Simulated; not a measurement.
# Ni on the Cd site in CdSe: how the atoms around it move

Ni on the Cd site in CdSe, a crystal with space group P6₃mc: charge state −1, in a supercell of 72 atoms whose total spin moment was set to 1 μB. The atoms were relaxed with r²SCAN.

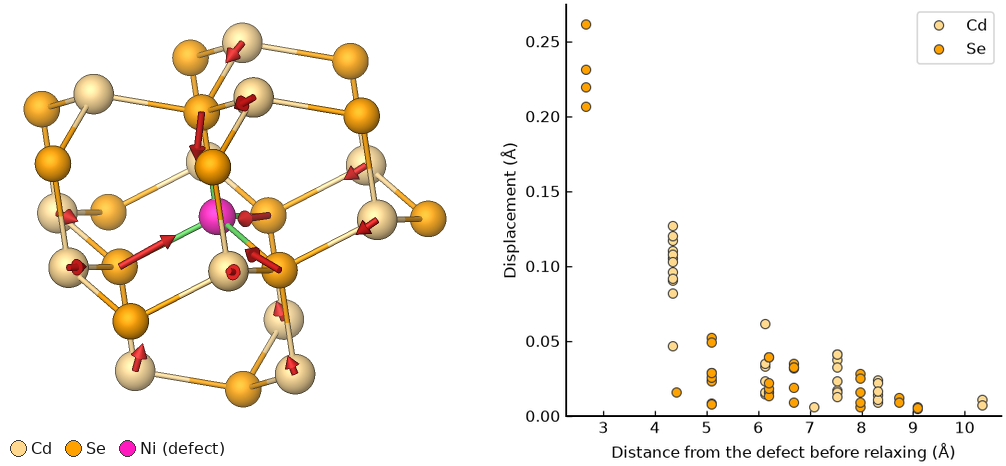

Left: the surroundings of the defect before relaxing, with arrows 6 times as long as the displacements. Right: how far each other atom moves.

The nearest neighbours of the Ni atom are four Se. Their distance from it shrinks from 2.66 to 2.43 Å on average. The largest displacement of another atom is 0.26 Å; beyond 6.5 Å, half the shortest distance between a defect and its periodic image, no atom moves by more than 0.05 Å.

The run (relaxation of atoms, r2SCAN, spin-polarised, Cd35NiSe36, 72 atoms, charge -1, k-mesh 1×1×1, cutoff 500 eV) took 43 s on 1 × NVIDIA H100 80GB HBM3 with 5 threads of AMD EPYC 7R13 (Zen 3), shared host.
